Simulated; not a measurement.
# SiH6SO: molecular dynamics (part 1 of 3)

- system: SiH6SO
- method: RKS PBE-D4/def2-SVP

It belongs to a series of runs on one base structure; here: dynamics from the highest image of the converged band. Figures and captions count atoms from 1; the log counts them from 0 in places.

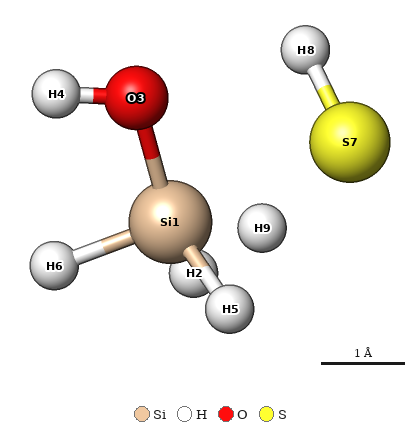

Fig. 1: The input geometry (ball-and-stick view, seen at a tilt; atoms are numbered from 1 in the order of the input). Bond lengths as drawn: H–O 0.98 Å, H–S 1.36 Å, H–Si 1.50 to 1.53 Å and O–Si 1.69 Å.

### Input file
```yaml
crystal:
  periodic: [false, false, false]
  atoms:
    - { symbol: Si, position_ang: [0.263661, 0.150845, 0.035393] }
    - { symbol: H, position_ang: [-0.337203, 0.100901, 1.677998] }
    - { symbol: O, position_ang: [1.752364, -0.146953, -0.71005] }
    - { symbol: H, position_ang: [1.780163, -1.073642, -1.019532] }
    - { symbol: H, position_ang: [-0.779703, 1.038374, -0.570919] }
    - { symbol: H, position_ang: [-0.293489, -1.26983, 0.007742] }
    - { symbol: S, position_ang: [1.284343, 2.122235, 1.107731] }
    - { symbol: H, position_ang: [2.394582, 1.454462, 1.532772] }
    - { symbol: H, position_ang: [0.227383, 0.920406, 1.754365] }
basis:
  gaussian: { orbitals: def2-SVP }
hamiltonian:
  xc: pbe
  dispersion: d4
md:
  timestep: 0.5
  n_steps: 200
  ensemble: nve
  temperature: 100.0
  initial_velocities: maxwell_boltzmann
  seed: 11730
```

Run on 1 thread of Arm Neoverse V2, 24 GiB of memory available, shared host.

Run as:
```bash
dft run input.yaml --threads 1 --pin off --max-ram 2048MiB --backend cpu --events-out ev --progress --plain --runs-dir out
```

### The program's output
```
Engine: dft, aarch64-unknown-linux-gnu
Functional definition: PBE
  parameter kappa = 0.804
  parameter beta = 0.06672455060314922
  exchange = pbe_x(kappa = kappa, mu = beta*pi^2/3)
  correlation = pbe_c(beta = beta)
892 factors; their error is unknown
mean field evaluation 1: about -20832.8631 eV, gradient 5.3e1 eV
mean field evaluation 2: about -20796.6735 eV, gradient 1.4e2 eV
mean field evaluation 4: about -20837.8774 eV, gradient 5.0e0 eV
mean field evaluation 8: about -20837.9541 eV, gradient 1.7e-1 eV
mean field evaluation 16: about -20837.8982 eV, gradient 6.7e-5 eV
mean field -20837.89824529 eV, -765.7786360796 hartree, gradient 6.7e-5 eV, S^2 0.000000; 0 other end points of the search recorded, 0 dependent functions left out
the calculation of the forces begins
reference -20837.89827735 eV, -765.7786372579 hartree; 22, 22 occupied and 58, 58 virtual orbitals, 892 factors
md step     0: t =     0.00 fs  T =   100.0 K  F+E_penalty+E_count = -20838.07239226 eV  E_kin = 0.090482 eV  conserved = -20837.98191026 eV  (25 SCF iters)
these checks for a lower state are left out or cut short: starts, cluster_reference, orbital_swaps, neighbouring_geometries, increment
892 factors; their error is unknown
mean field -20837.89698425 eV, -765.7785897373 hartree, gradient 2.1e-5 eV, S^2 0.000000; 0 other end points of the search recorded, 0 dependent functions left out
the calculation of the forces begins
reference -20837.89701633 eV, -765.7785909161 hartree; 22, 22 occupied and 58, 58 virtual orbitals, 892 factors
md step     1: t =     0.50 fs  T =    98.5 K  F+E_penalty+E_count = -20838.07099781 eV  E_kin = 0.089109 eV  conserved = -20837.98188890 eV  (29 SCF iters)
[... from here on the SCF iterations and repeated set-up lines of each step are left out, up to the last step ...]
md step     2: t =     1.00 fs  T =    94.4 K  F+E_penalty+E_count = -20838.06726162 eV  E_kin = 0.085424 eV  conserved = -20837.98183779 eV  (29 SCF iters)
md step     3: t =     1.50 fs  T =    88.6 K  F+E_penalty+E_count = -20838.06197513 eV  E_kin = 0.080199 eV  conserved = -20837.98177570 eV  (30 SCF iters)
md step     4: t =     2.00 fs  T =    82.2 K  F+E_penalty+E_count = -20838.05610810 eV  E_kin = 0.074386 eV  conserved = -20837.98172215 eV  (29 SCF iters)
md step     5: t =     2.50 fs  T =    76.0 K  F+E_penalty+E_count = -20838.05049991 eV  E_kin = 0.068809 eV  conserved = -20837.98169132 eV  (29 SCF iters)
md step     6: t =     3.00 fs  T =    70.7 K  F+E_penalty+E_count = -20838.04563592 eV  E_kin = 0.063948 eV  conserved = -20837.98168799 eV  (29 SCF iters)
md step     7: t =     3.50 fs  T =    66.2 K  F+E_penalty+E_count = -20838.04157185 eV  E_kin = 0.059865 eV  conserved = -20837.98170662 eV  (29 SCF iters)
md step     8: t =     4.00 fs  T =    62.2 K  F+E_penalty+E_count = -20838.03802287 eV  E_kin = 0.056290 eV  conserved = -20837.98173326 eV  (29 SCF iters)
md step     9: t =     4.50 fs  T =    58.4 K  F+E_penalty+E_count = -20838.03458540 eV  E_kin = 0.052835 eV  conserved = -20837.98175029 eV  (29 SCF iters)
md step    10: t =     5.00 fs  T =    54.4 K  F+E_penalty+E_count = -20838.03101056 eV  E_kin = 0.049266 eV  conserved = -20837.98174434 eV  (29 SCF iters)
md step    11: t =     5.50 fs  T =    50.5 K  F+E_penalty+E_count = -20838.02740615 eV  E_kin = 0.045692 eV  conserved = -20837.98171406 eV  (30 SCF iters)
md step    12: t =     6.00 fs  T =    47.1 K  F+E_penalty+E_count = -20838.02425032 eV  E_kin = 0.042577 eV  conserved = -20837.98167297 eV  (29 SCF iters)
md step    13: t =     6.50 fs  T =    44.8 K  F+E_penalty+E_count = -20838.02217847 eV  E_kin = 0.040535 eV  conserved = -20837.98164347 eV  (29 SCF iters)
md step    14: t =     7.00 fs  T =    44.2 K  F+E_penalty+E_count = -20838.02164038 eV  E_kin = 0.039997 eV  conserved = -20837.98164341 eV  (29 SCF iters)
md step    15: t =     7.50 fs  T =    45.3 K  F+E_penalty+E_count = -20838.02262994 eV  E_kin = 0.040956 eV  conserved = -20837.98167406 eV  (30 SCF iters)
md step    16: t =     8.00 fs  T =    47.5 K  F+E_penalty+E_count = -20838.02466673 eV  E_kin = 0.042948 eV  conserved = -20837.98171870 eV  (29 SCF iters)
md step    17: t =     8.50 fs  T =    50.1 K  F+E_penalty+E_count = -20838.02705076 eV  E_kin = 0.045298 eV  conserved = -20837.98175286 eV  (26 SCF iters)
md step    18: t =     9.00 fs  T =    52.5 K  F+E_penalty+E_count = -20838.02923670 eV  E_kin = 0.047478 eV  conserved = -20837.98175878 eV  (29 SCF iters)
md step    19: t =     9.50 fs  T =    54.6 K  F+E_penalty+E_count = -20838.03111270 eV  E_kin = 0.049379 eV  conserved = -20837.98173343 eV  (30 SCF iters)
md step    20: t =    10.00 fs  T =    56.8 K  F+E_penalty+E_count = -20838.03305342 eV  E_kin = 0.051366 eV  conserved = -20837.98168773 eV  (30 SCF iters)
md step    21: t =    10.50 fs  T =    59.8 K  F+E_penalty+E_count = -20838.03575409 eV  E_kin = 0.054114 eV  conserved = -20837.98164030 eV  (30 SCF iters)
md step    22: t =    11.00 fs  T =    64.5 K  F+E_penalty+E_count = -20838.03994749 eV  E_kin = 0.058339 eV  conserved = -20837.98160823 eV  (30 SCF iters)
md step    23: t =    11.50 fs  T =    71.3 K  F+E_penalty+E_count = -20838.04613451 eV  E_kin = 0.064533 eV  conserved = -20837.98160138 eV  (29 SCF iters)
md step    24: t =    12.00 fs  T =    80.5 K  F+E_penalty+E_count = -20838.05442463 eV  E_kin = 0.072805 eV  conserved = -20837.98161970 eV  (29 SCF iters)
md step    25: t =    12.50 fs  T =    91.6 K  F+E_penalty+E_count = -20838.06453531 eV  E_kin = 0.082882 eV  conserved = -20837.98165338 eV  (29 SCF iters)
md step    26: t =    13.00 fs  T =   104.2 K  F+E_penalty+E_count = -20838.07595004 eV  E_kin = 0.094264 eV  conserved = -20837.98168560 eV  (29 SCF iters)
md step    27: t =    13.50 fs  T =   117.7 K  F+E_penalty+E_count = -20838.08818610 eV  E_kin = 0.106488 eV  conserved = -20837.98169802 eV  (29 SCF iters)
md step    28: t =    14.00 fs  T =   132.0 K  F+E_penalty+E_count = -20838.10107776 eV  E_kin = 0.119398 eV  conserved = -20837.98167964 eV  (29 SCF iters)
md step    29: t =    14.50 fs  T =   147.3 K  F+E_penalty+E_count = -20838.11494550 eV  E_kin = 0.133312 eV  conserved = -20837.98163355 eV  (29 SCF iters)
md step    30: t =    15.00 fs  T =   164.6 K  F+E_penalty+E_count = -20838.13054500 eV  E_kin = 0.148966 eV  conserved = -20837.98157865 eV  (29 SCF iters)
md step    31: t =    15.50 fs  T =   184.8 K  F+E_penalty+E_count = -20838.14877699 eV  E_kin = 0.167234 eV  conserved = -20837.98154253 eV  (30 SCF iters)
md step    32: t =    16.00 fs  T =   208.6 K  F+E_penalty+E_count = -20838.17027359 eV  E_kin = 0.188727 eV  conserved = -20837.98154689 eV  (29 SCF iters)
md step    33: t =    16.50 fs  T =   235.9 K  F+E_penalty+E_count = -20838.19507098 eV  E_kin = 0.213473 eV  conserved = -20837.98159775 eV  (29 SCF iters)
md step    34: t =    17.00 fs  T =   266.2 K  F+E_penalty+E_count = -20838.22252771 eV  E_kin = 0.240843 eV  conserved = -20837.98168511 eV  (29 SCF iters)
md step    35: t =    17.50 fs  T =   298.1 K  F+E_penalty+E_count = -20838.25149124 eV  E_kin = 0.269697 eV  conserved = -20837.98179383 eV  (27 SCF iters, 3 dispersion substeps)
md step    36: t =    18.00 fs  T =   330.1 K  F+E_penalty+E_count = -20838.28055362 eV  E_kin = 0.298640 eV  conserved = -20837.98191354 eV  (28 SCF iters, 3 dispersion substeps)
md step    37: t =    18.50 fs  T =   360.5 K  F+E_penalty+E_count = -20838.30823223 eV  E_kin = 0.326188 eV  conserved = -20837.98204376 eV  (28 SCF iters, 3 dispersion substeps)
md step    38: t =    19.00 fs  T =   387.7 K  F+E_penalty+E_count = -20838.33301911 eV  E_kin = 0.350836 eV  conserved = -20837.98218266 eV  (28 SCF iters, 3 dispersion substeps)
md step    39: t =    19.50 fs  T =   410.2 K  F+E_penalty+E_count = -20838.35343327 eV  E_kin = 0.371121 eV  conserved = -20837.98231239 eV  (28 SCF iters, 3 dispersion substeps)
md step    40: t =    20.00 fs  T =   426.5 K  F+E_penalty+E_count = -20838.36828882 eV  E_kin = 0.385900 eV  conserved = -20837.98238874 eV  (28 SCF iters, 3 dispersion substeps)
md step    41: t =    20.50 fs  T =   436.5 K  F+E_penalty+E_count = -20838.37732115 eV  E_kin = 0.394973 eV  conserved = -20837.98234848 eV  (28 SCF iters, 3 dispersion substeps)
md step    42: t =    21.00 fs  T =   442.0 K  F+E_penalty+E_count = -20838.38205150 eV  E_kin = 0.399910 eV  conserved = -20837.98214117 eV  (28 SCF iters, 3 dispersion substeps)
md step    43: t =    21.50 fs  T =   447.2 K  F+E_penalty+E_count = -20838.38640364 eV  E_kin = 0.404622 eV  conserved = -20837.98178148 eV  (28 SCF iters, 3 dispersion substeps)
md step    44: t =    22.00 fs  T =   458.6 K  F+E_penalty+E_count = -20838.39635060 eV  E_kin = 0.414967 eV  conserved = -20837.98138370 eV  (28 SCF iters, 3 dispersion substeps)
md step    45: t =    22.50 fs  T =   483.0 K  F+E_penalty+E_count = -20838.41816765 eV  E_kin = 0.437041 eV  conserved = -20837.98112644 eV  (28 SCF iters, 3 dispersion substeps)
md step    46: t =    23.00 fs  T =   524.6 K  F+E_penalty+E_count = -20838.45581321 eV  E_kin = 0.474659 eV  conserved = -20837.98115434 eV  (27 SCF iters, 3 dispersion substeps)
md step    47: t =    23.50 fs  T =   582.9 K  F+E_penalty+E_count = -20838.50886534 eV  E_kin = 0.527385 eV  conserved = -20837.98148051 eV  (27 SCF iters, 3 dispersion substeps)
md step    48: t =    24.00 fs  T =   652.5 K  F+E_penalty+E_count = -20838.57236861 eV  E_kin = 0.590389 eV  conserved = -20837.98197991 eV  (27 SCF iters, 3 dispersion substeps)
md step    49: t =    24.50 fs  T =   725.2 K  F+E_penalty+E_count = -20838.63868349 eV  E_kin = 0.656209 eV  conserved = -20837.98247423 eV  (27 SCF iters, 3 dispersion substeps)
md step    50: t =    25.00 fs  T =   792.8 K  F+E_penalty+E_count = -20838.70013855 eV  E_kin = 0.717308 eV  conserved = -20837.98283021 eV  (27 SCF iters, 3 dispersion substeps)
md step    51: t =    25.50 fs  T =   848.9 K  F+E_penalty+E_count = -20838.75108853 eV  E_kin = 0.768093 eV  conserved = -20837.98299529 eV  (27 SCF iters, 3 dispersion substeps)
md step    52: t =    26.00 fs  T =   890.6 K  F+E_penalty+E_count = -20838.78879293 eV  E_kin = 0.805812 eV  conserved = -20837.98298097 eV  (27 SCF iters, 3 dispersion substeps)
md step    53: t =    26.50 fs  T =   917.9 K  F+E_penalty+E_count = -20838.81332249 eV  E_kin = 0.830493 eV  conserved = -20837.98282936 eV  (27 SCF iters, 3 dispersion substeps)
md step    54: t =    27.00 fs  T =   933.2 K  F+E_penalty+E_count = -20838.82695919 eV  E_kin = 0.844368 eV  conserved = -20837.98259093 eV  (27 SCF iters, 3 dispersion substeps)
md step    55: t =    27.50 fs  T =   940.6 K  F+E_penalty+E_count = -20838.83342888 eV  E_kin = 0.851115 eV  conserved = -20837.98231393 eV  (27 SCF iters, 3 dispersion substeps)
md step    56: t =    28.00 fs  T =   945.0 K  F+E_penalty+E_count = -20838.83713204 eV  E_kin = 0.855089 eV  conserved = -20837.98204270 eV  (27 SCF iters, 3 dispersion substeps)
md step    57: t =    28.50 fs  T =   951.1 K  F+E_penalty+E_count = -20838.84242717 eV  E_kin = 0.860614 eV  conserved = -20837.98181340 eV  (27 SCF iters, 3 dispersion substeps)
md step    58: t =    29.00 fs  T =   963.0 K  F+E_penalty+E_count = -20838.85301549 eV  E_kin = 0.871360 eV  conserved = -20837.98165550 eV  (27 SCF iters, 3 dispersion substeps)
md step    59: t =    29.50 fs  T =   983.5 K  F+E_penalty+E_count = -20838.87145508 eV  E_kin = 0.889868 eV  conserved = -20837.98158702 eV  (27 SCF iters, 3 dispersion substeps)
md step    60: t =    30.00 fs  T =  1013.7 K  F+E_penalty+E_count = -20838.89885085 eV  E_kin = 0.917236 eV  conserved = -20837.98161523 eV  (27 SCF iters, 3 dispersion substeps)
md step    61: t =    30.50 fs  T =  1053.3 K  F+E_penalty+E_count = -20838.93473682 eV  E_kin = 0.953003 eV  conserved = -20837.98173406 eV  (26 SCF iters, 3 dispersion substeps)
md step    62: t =    31.00 fs  T =  1099.9 K  F+E_penalty+E_count = -20838.97716838 eV  E_kin = 0.995243 eV  conserved = -20837.98192556 eV  (27 SCF iters, 3 dispersion substeps)
md step    63: t =    31.50 fs  T =  1150.3 K  F+E_penalty+E_count = -20839.02301178 eV  E_kin = 1.040851 eV  conserved = -20837.98216112 eV  (27 SCF iters, 3 dispersion substeps)
md step    64: t =    32.00 fs  T =  1200.2 K  F+E_penalty+E_count = -20839.06840713 eV  E_kin = 1.086004 eV  conserved = -20837.98240321 eV  (27 SCF iters, 3 dispersion substeps)
md step    65: t =    32.50 fs  T =  1245.3 K  F+E_penalty+E_count = -20839.10936857 eV  E_kin = 1.126762 eV  conserved = -20837.98260639 eV  (27 SCF iters, 3 dispersion substeps)
md step    66: t =    33.00 fs  T =  1281.8 K  F+E_penalty+E_count = -20839.14248146 eV  E_kin = 1.159758 eV  conserved = -20837.98272367 eV  (27 SCF iters, 3 dispersion substeps)
md step    67: t =    33.50 fs  T =  1307.4 K  F+E_penalty+E_count = -20839.16563006 eV  E_kin = 1.182921 eV  conserved = -20837.98270933 eV  (27 SCF iters, 3 dispersion substeps)
md step    68: t =    34.00 fs  T =  1322.0 K  F+E_penalty+E_count = -20839.17868629 eV  E_kin = 1.196154 eV  conserved = -20837.98253225 eV  (27 SCF iters, 3 dispersion substeps)
md step    69: t =    34.50 fs  T =  1328.1 K  F+E_penalty+E_count = -20839.18394016 eV  E_kin = 1.201731 eV  conserved = -20837.98220912 eV  (27 SCF iters, 3 dispersion substeps)
md step    70: t =    35.00 fs  T =  1330.6 K  F+E_penalty+E_count = -20839.18581888 eV  E_kin = 1.203986 eV  conserved = -20837.98183322 eV  (27 SCF iters, 3 dispersion substeps)
md step    71: t =    35.50 fs  T =  1335.1 K  F+E_penalty+E_count = -20839.18954238 eV  E_kin = 1.207991 eV  conserved = -20837.98155147 eV  (27 SCF iters, 3 dispersion substeps)
md step    72: t =    36.00 fs  T =  1345.6 K  F+E_penalty+E_count = -20839.19902549 eV  E_kin = 1.217532 eV  conserved = -20837.98149352 eV  (26 SCF iters, 3 dispersion substeps)
md step    73: t =    36.50 fs  T =  1363.1 K  F+E_penalty+E_count = -20839.21504765 eV  E_kin = 1.233358 eV  conserved = -20837.98168956 eV  (26 SCF iters, 3 dispersion substeps)
md step    74: t =    37.00 fs  T =  1384.6 K  F+E_penalty+E_count = -20839.23484709 eV  E_kin = 1.252803 eV  conserved = -20837.98204395 eV  (27 SCF iters, 3 dispersion substeps)
md step    75: t =    37.50 fs  T =  1404.8 K  F+E_penalty+E_count = -20839.25348640 eV  E_kin = 1.271093 eV  conserved = -20837.98239373 eV  (27 SCF iters, 3 dispersion substeps)
md step    76: t =    38.00 fs  T =  1418.6 K  F+E_penalty+E_count = -20839.26614446 eV  E_kin = 1.283537 eV  conserved = -20837.98260778 eV  (25 SCF iters, 3 dispersion substeps)
md step    77: t =    38.50 fs  T =  1422.8 K  F+E_penalty+E_count = -20839.26999174 eV  E_kin = 1.287351 eV  conserved = -20837.98264075 eV  (27 SCF iters, 3 dispersion substeps)
md step    78: t =    39.00 fs  T =  1417.2 K  F+E_penalty+E_count = -20839.26486229 eV  E_kin = 1.282337 eV  conserved = -20837.98252495 eV  (27 SCF iters, 3 dispersion substeps)
md step    79: t =    39.50 fs  T =  1404.1 K  F+E_penalty+E_count = -20839.25279841 eV  E_kin = 1.270471 eV  conserved = -20837.98232780 eV  (27 SCF iters, 3 dispersion substeps)
md step    80: t =    40.00 fs  T =  1387.0 K  F+E_penalty+E_count = -20839.23705384 eV  E_kin = 1.254940 eV  conserved = -20837.98211361 eV  (27 SCF iters, 3 dispersion substeps)
md step    81: t =    40.50 fs  T =  1369.6 K  F+E_penalty+E_count = -20839.22113451 eV  E_kin = 1.239212 eV  conserved = -20837.98192221 eV  (27 SCF iters, 3 dispersion substeps)
md step    82: t =    41.00 fs  T =  1355.4 K  F+E_penalty+E_count = -20839.20818591 eV  E_kin = 1.226416 eV  conserved = -20837.98176942 eV  (27 SCF iters, 3 dispersion substeps)
md step    83: t =    41.50 fs  T =  1347.3 K  F+E_penalty+E_count = -20839.20072591 eV  E_kin = 1.219066 eV  conserved = -20837.98166015 eV  (27 SCF iters, 3 dispersion substeps)
md step    84: t =    42.00 fs  T =  1347.2 K  F+E_penalty+E_count = -20839.20054242 eV  E_kin = 1.218942 eV  conserved = -20837.98160083 eV  (27 SCF iters, 3 dispersion substeps)
md step    85: t =    42.50 fs  T =  1356.0 K  F+E_penalty+E_count = -20839.20858128 eV  E_kin = 1.226979 eV  conserved = -20837.98160183 eV  (27 SCF iters, 3 dispersion substeps)
md step    86: t =    43.00 fs  T =  1373.9 K  F+E_penalty+E_count = -20839.22478952 eV  E_kin = 1.243119 eV  conserved = -20837.98167044 eV  (27 SCF iters, 3 dispersion substeps)
md step    87: t =    43.50 fs  T =  1399.4 K  F+E_penalty+E_count = -20839.24801927 eV  E_kin = 1.266218 eV  conserved = -20837.98180101 eV  (27 SCF iters, 3 dispersion substeps)
md step    88: t =    44.00 fs  T =  1430.3 K  F+E_penalty+E_count = -20839.27612242 eV  E_kin = 1.294147 eV  conserved = -20837.98197569 eV  (27 SCF iters, 3 dispersion substeps)
md step    89: t =    44.50 fs  T =  1463.4 K  F+E_penalty+E_count = -20839.30624245 eV  E_kin = 1.324073 eV  conserved = -20837.98216906 eV  (27 SCF iters, 3 dispersion substeps)
md step    90: t =    45.00 fs  T =  1495.2 K  F+E_penalty+E_count = -20839.33520530 eV  E_kin = 1.352846 eV  conserved = -20837.98235896 eV  (27 SCF iters, 3 dispersion substeps)
md step    91: t =    45.50 fs  T =  1522.2 K  F+E_penalty+E_count = -20839.35988464 eV  E_kin = 1.377360 eV  conserved = -20837.98252432 eV  (27 SCF iters, 3 dispersion substeps)
md step    92: t =    46.00 fs  T =  1541.6 K  F+E_penalty+E_count = -20839.37754421 eV  E_kin = 1.394905 eV  conserved = -20837.98263905 eV  (27 SCF iters, 3 dispersion substeps)
md step    93: t =    46.50 fs  T =  1551.2 K  F+E_penalty+E_count = -20839.38625359 eV  E_kin = 1.403589 eV  conserved = -20837.98266422 eV  (27 SCF iters, 3 dispersion substeps)
md step    94: t =    47.00 fs  T =  1550.5 K  F+E_penalty+E_count = -20839.38546477 eV  E_kin = 1.402909 eV  conserved = -20837.98255599 eV  (27 SCF iters, 3 dispersion substeps)
md step    95: t =    47.50 fs  T =  1541.0 K  F+E_penalty+E_count = -20839.37662605 eV  E_kin = 1.394332 eV  conserved = -20837.98229441 eV  (26 SCF iters, 3 dispersion substeps)
md step    96: t =    48.00 fs  T =  1526.8 K  F+E_penalty+E_count = -20839.36343571 eV  E_kin = 1.381518 eV  conserved = -20837.98191765 eV  (27 SCF iters, 3 dispersion substeps)
md step    97: t =    48.50 fs  T =  1513.8 K  F+E_penalty+E_count = -20839.35124346 eV  E_kin = 1.369707 eV  conserved = -20837.98153683 eV  (27 SCF iters, 3 dispersion substeps)
md step    98: t =    49.00 fs  T =  1507.6 K  F+E_penalty+E_count = -20839.34540614 eV  E_kin = 1.364101 eV  conserved = -20837.98130514 eV  (27 SCF iters, 3 dispersion substeps)
md step    99: t =    49.50 fs  T =  1511.7 K  F+E_penalty+E_count = -20839.34910704 eV  E_kin = 1.367776 eV  conserved = -20837.98133119 eV  (26 SCF iters, 3 dispersion substeps)
md step   100: t =    50.00 fs  T =  1525.4 K  F+E_penalty+E_count = -20839.36182610 eV  E_kin = 1.380218 eV  conserved = -20837.98160821 eV  (26 SCF iters, 3 dispersion substeps)
md step   101: t =    50.50 fs  T =  1544.4 K  F+E_penalty+E_count = -20839.37944918 eV  E_kin = 1.397431 eV  conserved = -20837.98201842 eV  (27 SCF iters, 3 dispersion substeps)
md step   102: t =    51.00 fs  T =  1562.3 K  F+E_penalty+E_count = -20839.39596452 eV  E_kin = 1.413558 eV  conserved = -20837.98240622 eV  (27 SCF iters, 3 dispersion substeps)
md step   103: t =    51.50 fs  T =  1572.7 K  F+E_penalty+E_count = -20839.40571028 eV  E_kin = 1.423051 eV  conserved = -20837.98265945 eV  (27 SCF iters, 3 dispersion substeps)
md step   104: t =    52.00 fs  T =  1571.9 K  F+E_penalty+E_count = -20839.40502993 eV  E_kin = 1.422289 eV  conserved = -20837.98274131 eV  (27 SCF iters, 3 dispersion substeps)
```

Run time: the PBE-D4/def2-SVP dynamics run behind this (9 atoms in its input) took 6 min of wall time on one thread of Arm Neoverse V2. The machine was shared with other jobs. The program was a development build.
